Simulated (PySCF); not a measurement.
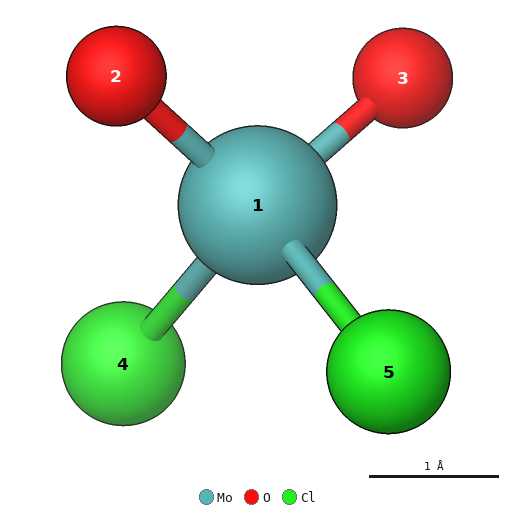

Orthographic view with a scale bar. Charge 0, singlet. Computed geometry: PBE0-D3(BJ)/def2-SVP optimisation. No frequency run is at hand to confirm it as a minimum.

Write Cartesian coordinates in Å in the frame of the picture: x to the right, y up, z towards the viewer, origin at the mean of the atomic positions.

```xyz
5
MoCl2O2
Mo   0.00   0.11   0.00
O   -1.10   1.11   0.75
O    1.13   1.09  -0.71
Cl  -1.04  -1.12  -1.58
Cl   1.02  -1.19   1.54
```

Timing: the PBE0-D3(BJ)/def2-SVP geometry optimisation behind this (5 atoms in its input) took 51 s of wall time on one thread (processor not recorded).
